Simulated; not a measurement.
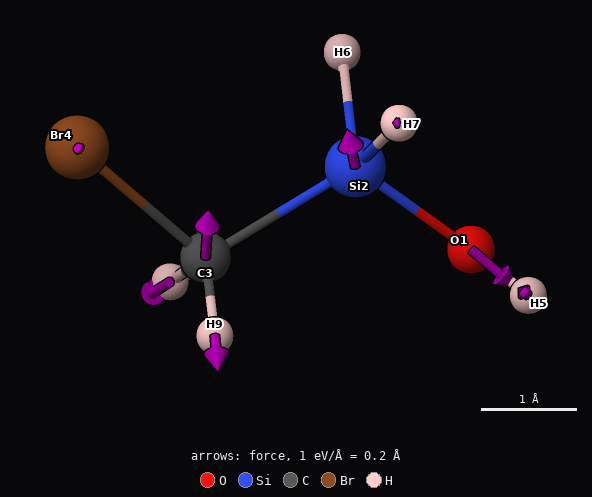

Starting geometry of CH5BrOSi (coarse preliminary run) with the computed forces as purple arrows. A ball-and-stick model, seen face on.

The start comes from a force field.

All numbers below come from RKS PBE-D4/def2-SVP. (force threshold 0.03 eV/Å; at most 200 steps)

> What follows when this structure is relaxed?

It isn't relaxed: the largest force vector, on an H atom, is 3.49 eV/Å. The final displacements follow the starting forces only in part (cosine between the two patterns 0.39). The largest move after the best rigid fit is that of an H atom, 0.18 Å. Largest moves by element: H 0.18 Å, Br 0.13 Å, O 0.12 Å, Si 0.10 Å, C 0.06 Å. Near-neighbour distances that change, for instance: C–H 1.022 → 1.107 Å, O–Si 1.603 → 1.685 Å, C–H 1.046 → 1.107 Å, C–Si 1.846 → 1.901 Å. Bond angles that change, for instance: O–Si–H 104.8° → 111.8°, Si–O–H 120.7° → 115.8°, H–Si–H 107.6° → 111.6°. After 6 accepted moves (7 points after the start) the energy has fallen by 9.82 kcal/mol. The largest force component goes from 3.3 to 0.011 eV/Å. The line search rejected the trial step at point 6 of the run, counted from 0.

Timing: a run of the calculation behind this (9 atoms in its input) took 8 s of wall time on 4 threads of Intel Xeon 6975P-C. Launch command: `dft run in.yaml --threads 4 --pin off --events-out ev --progress --plain --max-ram 10444MiB`. The host was shared, so the time is rough. The program was a development build.
